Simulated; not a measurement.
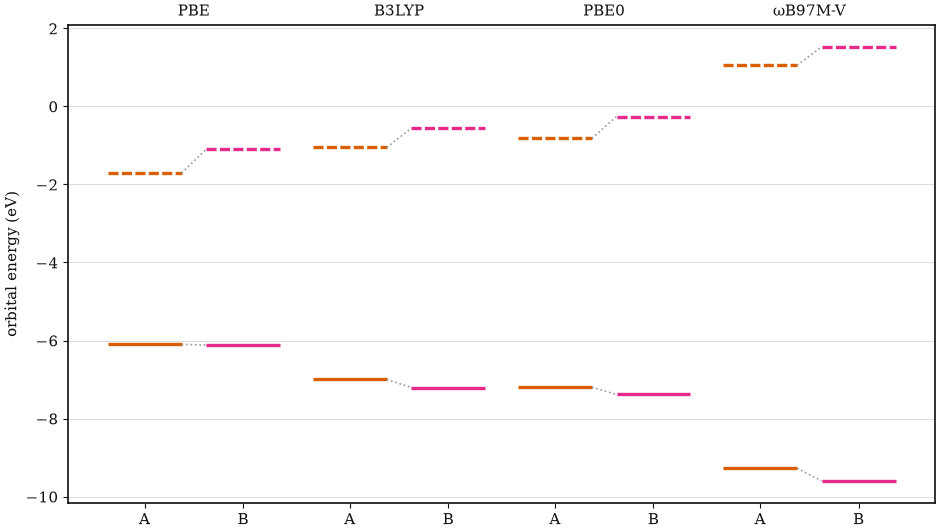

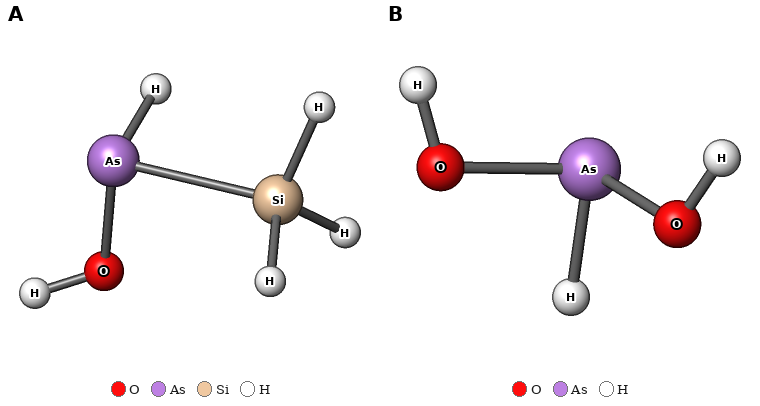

One change: A, SiAsH₅O (SMILES O[AsH][SiH3]), becomes B, AsH₃O₂ (SMILES O[AsH]O). SiH₃ on As is replaced by OH. HOMO (solid) and LUMO (dashed) computed in def2-TZVPP at PBE0-D4/def2-TZVP geometries, both minima by their frequencies, gas phase. Empty levels above zero depend strongly on the basis.

What does the change do to HOMO and LUMO?

PBE: the HOMO falls by 0.02 eV, the LUMO rises by 0.60 eV, and the separation goes from 4.39 to 5.01 eV. B3LYP: the HOMO falls by 0.21 eV, the LUMO rises by 0.49 eV, and the separation goes from 5.95 to 6.65 eV. PBE0: the HOMO falls by 0.19 eV, the LUMO rises by 0.56 eV, and the separation goes from 6.38 to 7.12 eV. ωB97M-V: the HOMO falls by 0.32 eV, the LUMO rises by 0.48 eV, and the separation goes from 10.33 to 11.13 eV.

Do the functionals agree on the effect?

They agree on the direction for both levels; the HOMO shift lies between −0.32 and −0.02 eV and the LUMO shift between 0.48 and 0.60 eV, while the separations themselves differ by up to 6.1 eV between functionals.
